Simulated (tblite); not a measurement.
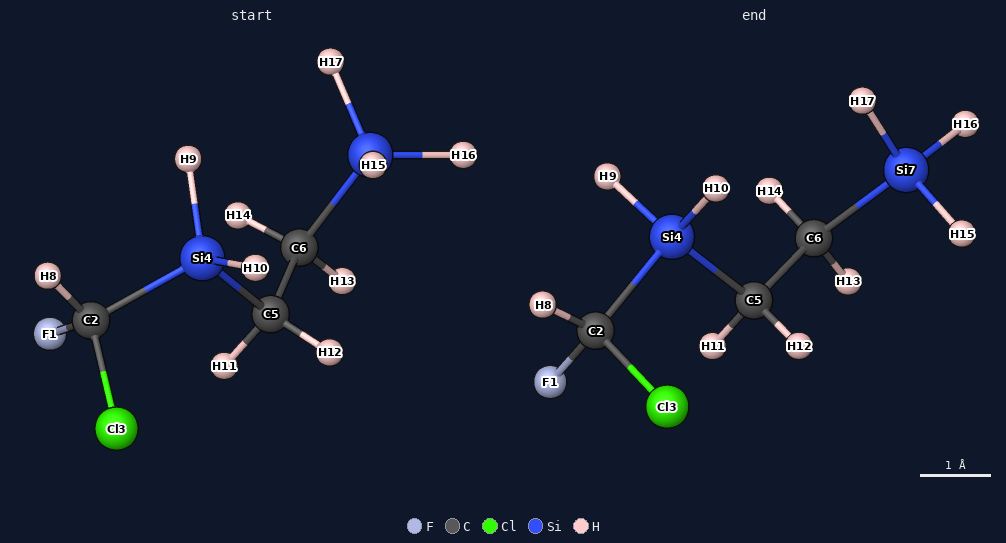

The structure of C3H10ClFSi2 before (left) and after (right) a relaxation, at one scale.

The picture is a ball-and-stick view, seen from a free direction.

Level of theory: GFN2-xTB geometry optimisation, gas phase in tblite 0.8.0. 

Question: Describe what moved and what it gained.

Answer: After 214 geometry steps the energy has fallen by 12.9 kcal/mol. The largest move after the best rigid fit is that of H15, 1.65 Å. By element the largest moves are H 1.65 Å, F 0.87 Å, Cl 0.86 Å, Si 0.68 Å, C 0.38 Å. Some distances before and after: Si4–Si7 3.294 → 3.692 Å, C2–Si4 1.858 → 1.934 Å, C6–Si7 1.858 → 1.902 Å, Si4–C5 1.863 → 1.894 Å. Bond angles that change, for instance: Si4–C2–H8 106.6° → 115.3°, C5–Si4–H10 107.4° → 115.2°, C5–C6–Si7 108.1° → 114.8°. Among other motions, groups turn about C6–Si7 by about 60°, Si4–C5 by about 50°.

Time and hardware: the GFN2-xTB geometry optimisation behind this (17 atoms in its input) took 1.6 s of wall time on one thread of Arm Neoverse V2, with a peak memory of 0.18 GiB. The host was shared with other jobs, which can slow a run.
